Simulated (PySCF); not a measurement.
# C₄H₁₄Al₂S₂ ((Me2Al-mu-SH)2): what the fields show

Input

```
{"job": {"kind": "nmr", "xc": "PBE0", "basis": {"default": "pcSseg-1", "Al": "pcSseg-2"}}, "charge": 0, "multiplicity": 1}
Al     0.603682     1.252011    -0.793143
C      2.113810     1.172933    -2.036261
C     -0.442384     2.823094    -0.287402
S     -0.985910    -0.427021    -1.418875
Al    -0.665389    -1.209297     0.824100
C     -0.071755    -3.073849     0.771257
C     -2.133556    -0.462164     1.875664
S      1.236812     0.180095     1.253737
H      1.824281     1.538589    -3.035854
H      2.948797     1.804535    -1.688954
H      2.508615     0.151194    -2.164693
H     -0.953901     3.258706    -1.161761
H      0.200952     3.607853     0.144192
H     -1.217749     2.589050     0.460554
H     -0.098529    -1.266839    -1.998533
H     -0.885763    -3.739485     0.437626
H      0.235327    -3.416806     1.773847
H      0.782545    -3.237586     0.093641
H     -3.086677    -0.963001     1.637249
H     -1.953576    -0.591152     2.955976
H     -2.276120     0.615653     1.693846
H      2.152450    -0.651526     0.706779
```

Launched as:

```sh
OMP_NUM_THREADS=2 python probes_run.py task.json out
```

Geometry: PBE0-D3(BJ)/def2-SVP.

The calculation used PBE0/pcSseg-1 Al:pcSseg-2, SCF density, gas phase, non-relativistic (PySCF).

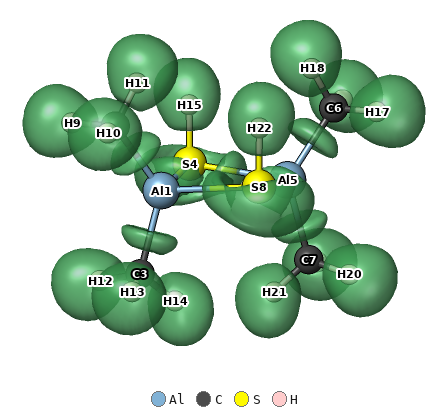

Figure 1. Isosurface of the ELF at 0.85 (green), seen at a tilt. Core shells and regions of very low density are left out.

### Describe the localisation domains.

The surface consists of four regions between bonded Al–C atoms (shared pairs), 14 regions around hydrogen nuclei and two regions on S in which the atom's valence shell and bonds are merged. Along the contacts the grid gives the following. C–Al (1.95 Å): the ELF peaks at about 0.95 between the atoms, as expected for a shared but strongly polarised pair. Al–S (2.39 Å): the ELF peaks at about 0.95 in the valence shell of S, 1.0 Å from its nucleus, and is about 0.90 at the midpoint.

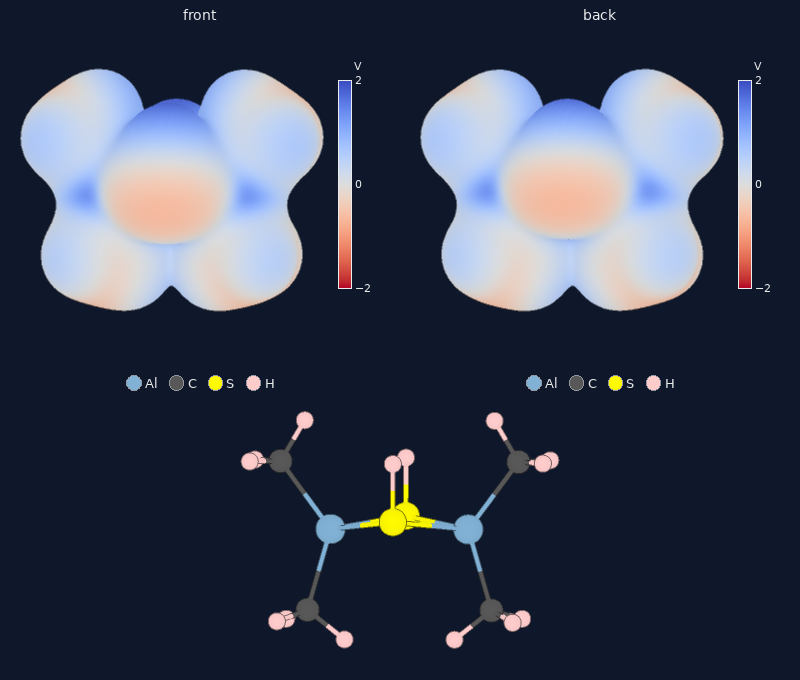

Figure 2. The molecular electrostatic potential painted on the density surface at 0.002 e/bohr³, seen from the front and from behind; the colour scale runs from red (negative) to blue (positive). The bare structure is drawn below in the same view.

### Which sites attract a positive test charge, and which a negative one?

A positive charge is drawn to the negative regions and a negative charge to the positive ones. The most negative region (about −0.6 V) lies over S4 and S8, the most positive (about +1.7 V) over H15 and H22.

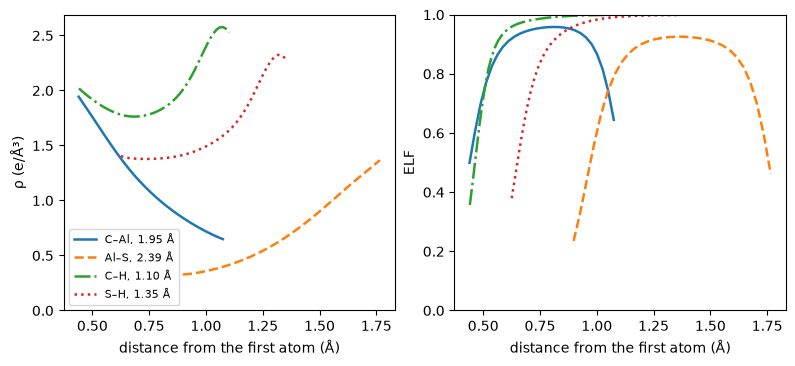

Figure 3. Total electron density and electron localisation function along straight lines between neighbouring atoms. The curves leave out the atomic cores.

### Compare the contacts.

C–Al (1.95 Å): the density is about 0.74 e/Å³ at the midpoint; the ELF peaks at about 0.95 between the atoms (a polar covalent bond).
Al–S (2.39 Å): ρ at the midpoint is about 0.49 e/Å³; the ELF peaks at about 0.95 in the valence shell of S, 1.0 Å from its nucleus, and is about 0.90 at the midpoint.
C–H (1.10 Å): ρ at the midpoint is about 1.8 e/Å³; the ELF climbs to about 1 towards the hydrogen, as it does in any bond to H; an ordinary covalent bond to hydrogen.
S–H (1.35 Å): ρ is about 1.4 e/Å³ halfway; the ELF climbs to about 1 towards the hydrogen.

Timing: the PBE0/pcSseg-1 Al:pcSseg-2 NMR shielding run behind this (22 atoms in its input) took 39 s on 2 threads of Intel Xeon 6975P-C, with a peak memory of 2.1 GiB. The host was shared with other jobs.
